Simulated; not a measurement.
**Geometry relaxation of AlSiH4Cl3**

The run: geometry relaxation of AlSiH4Cl3. Method and program: RKS PBE/def2-SVP.

The input holds or restrains some coordinates. It belongs to a series of runs on one base structure; here: pulled along the bonds that form and break, towards end B. Figures and captions count atoms from 1; the log counts them from 0 in places.

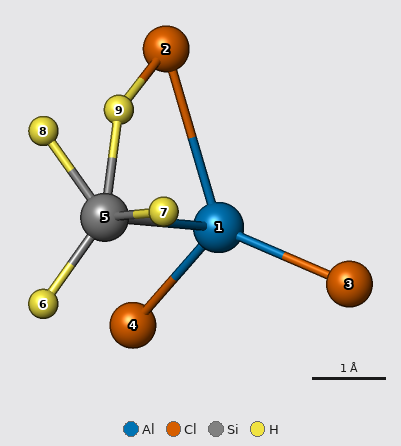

**Figure 1.** The structure as given in the input (ball-and-stick view, seen at a tilt; atoms are numbered from 1 in the order of the input). Sticks mark near contacts. Bond lengths as drawn: Al–Cl 2.23 to 2.58 Å, Al–Si 2.62 Å, Cl–H 1.54 Å and H–Si 1.46 to 1.64 Å.

## Input
```yaml
crystal:
  periodic: [false, false, false]
  atoms:
    - { symbol: Al, position_ang: [0.0, 0.0, 0.0] }
    - { symbol: Cl, position_ang: [0.0, 0.0, 2.58] }
    - { symbol: Cl, position_ang: [1.9312, 0.0, -1.115] }
    - { symbol: Cl, position_ang: [-1.9312, 0.0, -1.115] }
    - { symbol: Si, position_ang: [0.1095, -2.4839, 0.8261] }
    - { symbol: H, position_ang: [-0.6805, -3.3291, -0.0645] }
    - { symbol: H, position_ang: [1.4971, -2.9379, 0.8228] }
    - { symbol: H, position_ang: [-0.427, -2.571, 2.1812] }
    - { symbol: H, position_ang: [0.0643, -1.4591, 2.1004] }
basis:
  gaussian: { orbitals: def2-SVP }
hamiltonian:
  xc: pbe
relax:
  f_tol: 0.15
  max_steps: 25
  restrain:
    - { distance: [0, 4], at: 2.32, k: 30.0 }
    - { distance: [8, 1], at: 1.37, k: 30.0 }
    - { distance: [0, 1], at: 3.43, k: 30.0 }
    - { distance: [8, 4], at: 2.66, k: 30.0 }
```

Hardware: 4 threads of Arm Neoverse V2, 24 GiB of memory available, shared host.

Command:
```bash
dft run input.yaml --threads 4 --pin off --max-ram 5120MiB --backend cpu --events-out ev --progress --plain --runs-dir out
```

## Log
```
The last accepted step is kept in [file] (removed where the run ends without a failure and the disk answers)
Engine: dft, aarch64-unknown-linux-gnu
Functional definition: PBE
  parameter kappa = 0.804
  parameter beta = 0.06672455060314922
  exchange = pbe_x(kappa = kappa, mu = beta*pi^2/3)
  correlation = pbe_c(beta = beta)
1206 factors; their error is unknown
mean field evaluation 1: about -52067.9729 eV, gradient 2.3e1 eV
mean field evaluation 2: about -52064.6684 eV, gradient 3.9e1 eV
mean field evaluation 4: about -52069.8949 eV, gradient 1.5e0 eV
mean field evaluation 8: about -52069.9049 eV, gradient 5.5e-2 eV
mean field evaluation 16: about -52069.8192 eV, gradient 4.1e-5 eV
mean field -52069.81920949 eV, -1913.5305617577 hartree, gradient 4.1e-5 eV, S^2 0.000000; 0 other end points of the search recorded, 0 dependent functions left out
the calculation of the forces begins
reference -52069.81924717 eV, -1913.5305631424 hartree; 41, 41 occupied and 69, 69 virtual orbitals, 1206 factors
relax step   1: F+E_penalty+E_count = -52069.81920949 eV  Δ(F+E_penalty+E_count) = +0.000e0 eV  max|allowed force component| = 3.574e0 eV/Å  E_restraint = 28.33907764 eV  max|allowed force component, restraints' pulls added| = 3.034e1 eV/Å  Δτ_max = 0.0000 Å  (26 SCF iters, accepted)
  distance Al 0 - Si 4 = 2.6200 Å
  distance H 8 - Cl 1 = 1.5372 Å
  distance Al 0 - Cl 1 = 2.5800 Å
  distance H 8 - Si 4 = 1.6359 Å
these checks for a lower state are left out or cut short: starts, cluster_reference, orbital_swaps, neighbouring_geometries, increment
1206 factors; their error is unknown
mean field -52070.53374092 eV, -1913.5568203034 hartree, gradient 2.7e-5 eV, S^2 0.000000; 0 other end points of the search recorded, 0 dependent functions left out
[... from here on the field's lines of each further geometry are left out, up to the last ...]
relax step   2: F+E_penalty+E_count = -52070.53374092 eV  Δ(F+E_penalty+E_count) = -7.145e-1 eV  max|allowed force component| = 2.182e0 eV/Å  E_restraint = 12.76550334 eV  max|allowed force component, restraints' pulls added| = 1.814e1 eV/Å  Δτ_max = 0.1948 Å  (31 SCF iters, accepted)
relax step   3: F+E_penalty+E_count = -52070.70679672 eV  Δ(F+E_penalty+E_count) = -1.731e-1 eV  max|allowed force component| = 3.049e0 eV/Å  E_restraint = 3.97939776 eV  max|allowed force component, restraints' pulls added| = 9.810e0 eV/Å  Δτ_max = 0.1947 Å  (31 SCF iters, accepted)
relax step   4: F+E_penalty+E_count = -52070.89273556 eV  Δ(F+E_penalty+E_count) = -1.859e-1 eV  max|allowed force component| = 3.369e0 eV/Å  E_restraint = 0.44567650 eV  max|allowed force component, restraints' pulls added| = 3.289e0 eV/Å  Δτ_max = 0.1945 Å  (25 SCF iters, accepted)
relax step   5: F+E_penalty+E_count = -52071.35227359 eV  Δ(F+E_penalty+E_count) = -4.595e-1 eV  max|allowed force component| = 1.805e0 eV/Å  E_restraint = 0.01445378 eV  max|allowed force component, restraints' pulls added| = 1.720e0 eV/Å  Δτ_max = 0.1942 Å  (31 SCF iters, accepted)
relax step   6: F+E_penalty+E_count = -52071.60690043 eV  Δ(F+E_penalty+E_count) = -2.546e-1 eV  max|allowed force component| = 9.367e-1 eV/Å  E_restraint = 0.02961808 eV  max|allowed force component, restraints' pulls added| = 4.186e-1 eV/Å  Δτ_max = 0.1950 Å  (26 SCF iters, accepted)
relax step   7: F+E_penalty+E_count = -52071.62979215 eV  Δ(F+E_penalty+E_count) = -2.289e-2 eV  max|allowed force component| = 9.173e-1 eV/Å  E_restraint = 0.02354462 eV  max|allowed force component, restraints' pulls added| = 2.047e-1 eV/Å  Δτ_max = 0.0757 Å  (26 SCF iters, accepted)
relax step   8: F+E_penalty+E_count = -52071.63967719 eV  Δ(F+E_penalty+E_count) = -9.885e-3 eV  max|allowed force component| = 9.312e-1 eV/Å  E_restraint = 0.02511615 eV  max|allowed force component, restraints' pulls added| = 1.560e-1 eV/Å  Δτ_max = 0.1257 Å  (25 SCF iters, accepted)
relax step   9: F+E_penalty+E_count = -52071.64811064 eV  Δ(F+E_penalty+E_count) = -8.433e-3 eV  max|allowed force component| = 9.420e-1 eV/Å  E_restraint = 0.02957536 eV  max|allowed force component, restraints' pulls added| = 2.285e-1 eV/Å  Δτ_max = 0.1220 Å  (26 SCF iters, accepted)
relax step  10: F+E_penalty+E_count = -52071.64681975 eV  Δ(F+E_penalty+E_count) = +1.291e-3 eV  max|allowed force component| = 9.383e-1 eV/Å  E_restraint = 0.02317358 eV  max|allowed force component, restraints' pulls added| = 3.095e-1 eV/Å  Δτ_max = 0.0612 Å  (26 SCF iters, accepted)
the calculation of the forces begins
reference -52071.65583751 eV, -1913.5980565926 hartree; 41, 41 occupied and 69, 69 virtual orbitals, 1206 factors
relax step  11: F+E_penalty+E_count = -52071.65579834 eV  Δ(F+E_penalty+E_count) = -8.979e-3 eV  max|allowed force component| = 8.462e-1 eV/Å  E_restraint = 0.02625333 eV  max|allowed force component, restraints' pulls added| = 5.798e-2 eV/Å  Δτ_max = 0.0771 Å  (26 SCF iters, accepted)
  distance Al 0 - Si 4 = 2.3511 Å
  distance H 8 - Cl 1 = 1.3432 Å
  distance Al 0 - Cl 1 = 3.4228 Å
  distance H 8 - Si 4 = 2.6636 Å
1206 factors; their error is unknown
mean field evaluation 96: about -52071.7367 eV, gradient 9.8e-1 eV
```

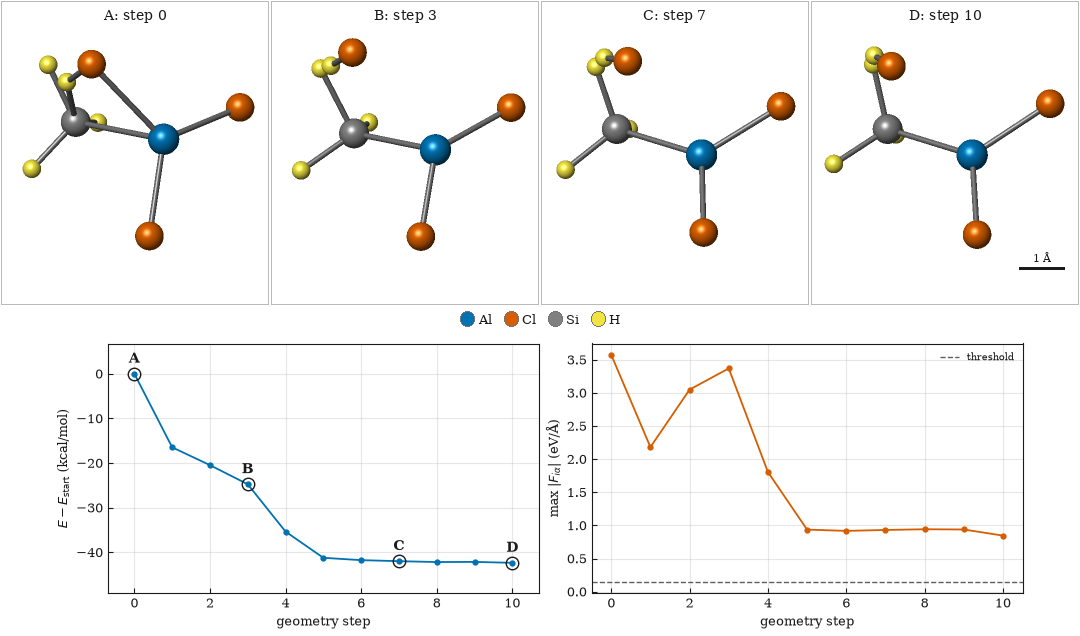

**Figure 2.** Frames of the restrained relaxation (ball-and-stick view, seen at a tilt) above the curves, on which the letters mark them (the first geometry is step 0 here and step 1 in the log).

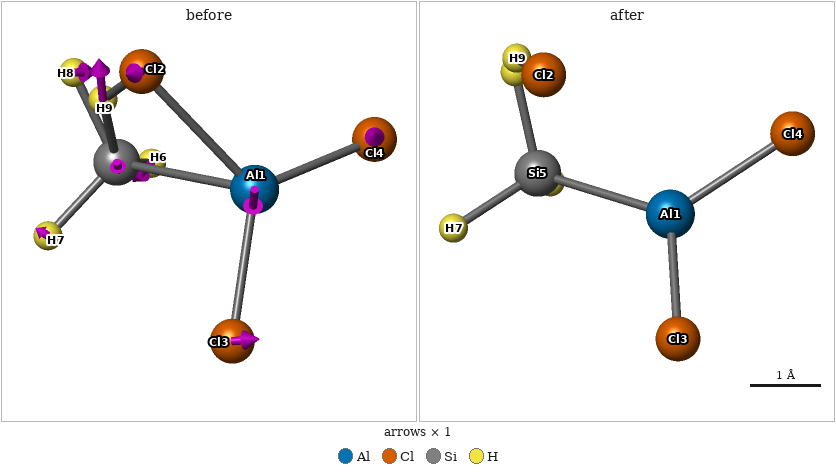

**Figure 3.** Before (left) and after (right) the restrained relaxation, at one scale (ball-and-stick view, seen at a tilt). The pink arrows give the displacements, at true length. The atom that moves furthest after the best rigid fit is H9 (0.77 Å). Largest moves by element: H 0.77 Å, Al 0.74 Å, Cl 0.45 Å, Si 0.28 Å. Among the contacts that change: Si5–H9 1.636 → 2.664 Å, Al1–Cl2 2.580 → 3.423 Å, Al1–Si5 2.620 → 2.351 Å, Cl2–H9 1.537 → 1.343 Å. Bonds break: Al1–Cl2 (2.58 → 3.42 Å), Si5–H9 (1.64 → 2.66 Å). Among the angles that change: Cl3–Al1–Si5 97.0° → 122.1°, Cl4–Al1–Si5 101.2° → 119.9°, Al1–Si5–H6 109.5° → 113.8°. After 10 geometry steps the energy has fallen by 42.4 kcal/mol. Largest force component: 3.6 eV/Å at the start, 0.85 eV/Å at the end. (Atoms are counted from 1 in the order of the input.)

```
mean field -52071.65579834 eV, -1913.5980551531 hartree, gradient 9.4e-6 eV, S^2 0.000000; 1 other end points of the search recorded, 0 dependent functions left out
the calculation of the forces begins
reference -52071.65583751 eV, -1913.5980565926 hartree; 41, 41 occupied and 69, 69 virtual orbitals, 1206 factors
Total energy: -52071.65583751 eV, -1913.5980565926 hartree
Atom 0 at     0.034821    -0.555088    -0.475100 Å, force    -0.014675     0.846204    -0.208495 eV/Å
Atom 1 at     0.314945     0.167424     2.858827 Å, force    -0.296458    -0.807919    -0.281974 eV/Å
Atom 2 at     1.763359     0.366495    -1.270013 Å, force     0.001475     0.003950    -0.013243 eV/Å
Atom 3 at    -1.834704     0.347005    -0.885705 Å, force    -0.003647     0.005476    -0.001147 eV/Å
Atom 4 at     0.115306    -2.646716     0.595510 Å, force     0.060582    -0.834980     0.351242 eV/Å
Atom 5 at    -0.475437    -3.768117    -0.217925 Å, force    -0.003215    -0.011116    -0.009207 eV/Å
Atom 6 at     1.512096    -3.029393     1.004947 Å, force    -0.002121    -0.002516     0.006188 eV/Å
Atom 7 at    -0.707913    -2.579455     1.871079 Å, force    -0.011493    -0.007151     0.001822 eV/Å
Atom 8 at    -0.159073    -1.083156     2.734380 Å, force     0.269551     0.808052     0.154813 eV/Å
Dipole moment:    -0.035451    -0.428879     0.213495 e Å
```

## Trajectory as extended XYZ (Å, eV, eV/Å), 11 frames, from step=1 to step=11
```
9
Properties=species:S:1:pos:R:3:forces:R:3 step=1 energy=-52069.81921
Al    0.0000    0.0000    0.0000    0.0547  -2.5376  -0.4961
Cl    0.0000    0.0000    2.5800    0.2116   1.2828   0.0519
Cl    1.9312    0.0000   -1.1150   -1.0450   0.6751   0.6605
Cl   -1.9312    0.0000   -1.1150    1.0533   0.6374   0.7444
Si    0.1095   -2.4839    0.8261    0.7235   0.2626  -3.5735
H    -0.6805   -3.3291   -0.0645   -0.6550  -0.6601  -0.1536
H     1.4971   -2.9379    0.8228    0.7050  -0.4624   0.3256
H    -0.4270   -2.5710    2.1812   -0.3621  -0.6798   1.3624
H     0.0643   -1.4591    2.1004   -0.6859   1.4819   1.0783
9
Properties=species:S:1:pos:R:3:forces:R:3 step=2 energy=-52070.53374
Al    0.0030   -0.0918   -0.1311    0.0001  -2.1470  -0.0864
Cl    0.0021    0.0133    2.7430    0.2220   0.1293  -0.4305
Cl    1.9297    0.0058   -1.1154   -0.4909   0.7043   0.1923
Cl   -1.9290    0.0054   -1.1142    0.5627   0.6328   0.3127
Si    0.1159   -2.5122    0.6793    0.6967   2.1817   0.8839
H    -0.6964   -3.3483   -0.0806   -1.3654  -1.6944  -1.1558
H     1.5055   -2.9444    0.8221    0.6709  -0.4549   0.0336
H    -0.4195   -2.5749    2.1639    0.1874  -0.2066  -0.5187
H     0.0521   -1.3338    2.2490   -0.4836   0.8548   0.7688
9
Properties=species:S:1:pos:R:3:forces:R:3 step=3 energy=-52070.70680
Al    0.0056   -0.1913   -0.2487   -0.0585  -1.4694   0.1264
Cl    0.0045    0.0314    2.8748    0.1538   0.5157  -0.2650
Cl    1.9292    0.0163   -1.1181   -0.0196   0.7289  -0.1164
Cl   -1.9268    0.0146   -1.1147    0.1538   0.6170   0.0315
Si    0.1283   -2.5154    0.5498    0.8144   2.1760   3.0489
H    -0.7188   -3.3784   -0.1026   -1.5891  -2.0586  -1.4095
H     1.5132   -2.9499    0.8193    0.4620  -0.3932  -0.2242
H    -0.4125   -2.5727    2.1395    0.3677  -0.0225  -1.4680
H     0.0406   -1.2355    2.4166   -0.2843  -0.0939   0.2762
9
Properties=species:S:1:pos:R:3:forces:R:3 step=4 energy=-52070.89274
Al    0.0081   -0.3017   -0.3421   -0.0433  -0.4680  -0.0904
Cl    0.0092    0.0957    2.9844    0.1006   0.2571  -0.2748
Cl    1.9356    0.0458   -1.1297    0.0323   0.6626  -0.1532
Cl   -1.9280    0.0382   -1.1199    0.0626   0.5355  -0.0290
Si    0.1415   -2.5184    0.4714    0.4039   0.8101   3.3686
H    -0.7475   -3.4296   -0.1313   -0.9941  -1.4872  -0.9740
H     1.5251   -2.9635    0.8021    0.2501  -0.3098  -0.3668
H    -0.4030   -2.5697    2.0795    0.3611   0.1146  -1.5567
H     0.0224   -1.1778    2.6015   -0.1731  -0.1149   0.0764
9
Properties=species:S:1:pos:R:3:forces:R:3 step=5 energy=-52071.35227
Al    0.0167   -0.4225   -0.3863    0.0704   0.2978  -0.3740
Cl    0.0421    0.2040    2.9930   -0.0388  -1.2574  -0.4372
Cl    1.9231    0.1439   -1.1529   -0.3181   0.3325   0.0265
Cl   -1.9053    0.1102   -1.1215    0.2471   0.3002   0.0599
Si    0.1271   -2.5728    0.5488    0.2767  -0.0806   1.8054
H    -0.7192   -3.5108   -0.1823   -0.3842  -0.6884  -0.3783
H     1.5612   -3.0265    0.6917   -0.1537  -0.1209  -0.0561
H    -0.4376   -2.5507    2.0430    0.2877  -0.0927  -0.8419
H    -0.0448   -1.1559    2.7824    0.0130   1.3095   0.1958
9
Properties=species:S:1:pos:R:3:forces:R:3 step=6 energy=-52071.60690
Al    0.0308   -0.5106   -0.4164    0.0408   0.9367  -0.4915
Cl    0.0688    0.2371    2.9349   -0.0608  -0.7053  -0.2988
Cl    1.8457    0.3208   -1.1803   -0.3230  -0.0335   0.1519
Cl   -1.8307    0.2612   -1.1117    0.2482  -0.0105   0.1441
Si    0.1221   -2.6211    0.6113    0.1773  -0.8647   0.4776
H    -0.6929   -3.6211   -0.1517   -0.0681  -0.1257  -0.0578
H     1.5427   -3.1221    0.7093   -0.0667   0.0167   0.0146
H    -0.4318   -2.6405    2.0320    0.0009   0.0450  -0.0894
H    -0.0913   -1.0848    2.7887    0.0515   0.7414   0.1491
9
Properties=species:S:1:pos:R:3:forces:R:3 step=7 energy=-52071.62979
Al    0.0362   -0.5432   -0.4332   -0.0105   0.8479  -0.2568
Cl    0.1271    0.2432    2.9030   -0.1700  -0.8616  -0.3212
Cl    1.7990    0.3728   -1.1514    0.0409   0.0350   0.0092
Cl   -1.7988    0.2942   -1.0614   -0.0574   0.0251   0.0409
Si    0.1270   -2.6474    0.6086    0.0976  -0.9173   0.2931
H    -0.6769   -3.6778   -0.1424    0.0010  -0.0186   0.0211
H     1.5458   -3.1404    0.7343   -0.0388   0.0073   0.0375
H    -0.4503   -2.6166    2.0141   -0.0255   0.0064  -0.0084
H    -0.1457   -1.0659    2.7445    0.1627   0.8757   0.1846
9
Properties=species:S:1:pos:R:3:forces:R:3 step=8 energy=-52071.63968
Al    0.0349   -0.5703   -0.4699   -0.0003   0.9312  -0.1136
Cl    0.1575    0.2596    2.8507   -0.1501  -0.8920  -0.2864
Cl    1.7914    0.3789   -1.1625    0.0157  -0.0060  -0.0425
Cl   -1.8133    0.3370   -0.9442   -0.0427  -0.0107  -0.0273
Si    0.1244   -2.6594    0.6037    0.0573  -0.9297   0.2772
H    -0.6002   -3.7218   -0.1790   -0.0101  -0.0474  -0.0134
H     1.5371   -3.1221    0.8381    0.0031   0.0138   0.0242
H    -0.5580   -2.6317    1.9601   -0.0051   0.0625   0.0031
H    -0.1105   -1.0512    2.7190    0.1322   0.8784   0.1787
9
Properties=species:S:1:pos:R:3:forces:R:3 step=9 energy=-52071.64811
Al    0.0374   -0.5585   -0.4895   -0.0380   0.8865  -0.1597
Cl    0.2155    0.1814    2.8405   -0.1856  -0.7829  -0.2375
Cl    1.7801    0.3968   -1.2092    0.0076  -0.0091  -0.0290
Cl   -1.8226    0.3524   -0.9294    0.0154  -0.0347  -0.0064
Si    0.1243   -2.6494    0.5879    0.0458  -0.9420   0.3289
H    -0.5588   -3.7738   -0.1556    0.0256   0.0671   0.0208
H     1.5312   -3.0851    0.9135   -0.0498   0.0409   0.0037
H    -0.6108   -2.5310    1.9159   -0.0095  -0.0607  -0.0345
H    -0.1330   -1.1138    2.7420    0.1885   0.8349   0.1136
9
Properties=species:S:1:pos:R:3:forces:R:3 step=10 energy=-52071.64682
Al    0.0345   -0.5573   -0.4701   -0.0285   0.9015  -0.2250
Cl    0.2705    0.2016    2.8583   -0.2901  -0.9383  -0.3248
Cl    1.7789    0.3879   -1.2070   -0.0392  -0.0179  -0.0076
Cl   -1.8354    0.3379   -0.9107    0.0529  -0.0277   0.0093
Si    0.1180   -2.6579    0.5858    0.0609  -0.9147   0.3956
H    -0.5335   -3.7798   -0.1881    0.0317   0.0641   0.0152
H     1.5270   -3.0688    0.9404   -0.0793   0.0247  -0.0064
H    -0.6525   -2.5706    1.8987    0.0278  -0.0119  -0.0467
H    -0.1440   -1.0739    2.7087    0.2638   0.9201   0.1904
9
Properties=species:S:1:pos:R:3:forces:R:3 step=11 energy=-52071.65580
Al    0.0348   -0.5551   -0.4751   -0.0147   0.8462  -0.2085
Cl    0.3149    0.1674    2.8588   -0.2965  -0.8079  -0.2820
Cl    1.7634    0.3665   -1.2700    0.0015   0.0040  -0.0132
Cl   -1.8347    0.3470   -0.8857   -0.0036   0.0055  -0.0011
Si    0.1153   -2.6467    0.5955    0.0606  -0.8350   0.3512
H    -0.4754   -3.7681   -0.2179   -0.0032  -0.0111  -0.0092
H     1.5121   -3.0294    1.0049   -0.0021  -0.0025   0.0062
H    -0.7079   -2.5795    1.8711   -0.0115  -0.0072   0.0018
H    -0.1591   -1.0832    2.7344    0.2696   0.8081   0.1548
```

## Key numbers

```json
{"quantity": "outcome", "value": "converged under the restraints of the input"}
{"quantity": "total energy", "value": "−52071.6558 eV"}
{"quantity": "mean-field energy", "value": "−52071.6558 eV"}
{"quantity": "largest force (length of the vector) at the end, held atoms and coordinates included", "value": "0.908 eV/Å"}
{"quantity": "wall time", "value": "12 s (CPU time 43 s)"}
{"quantity": "peak memory", "value": "0.17 GiB"}
```
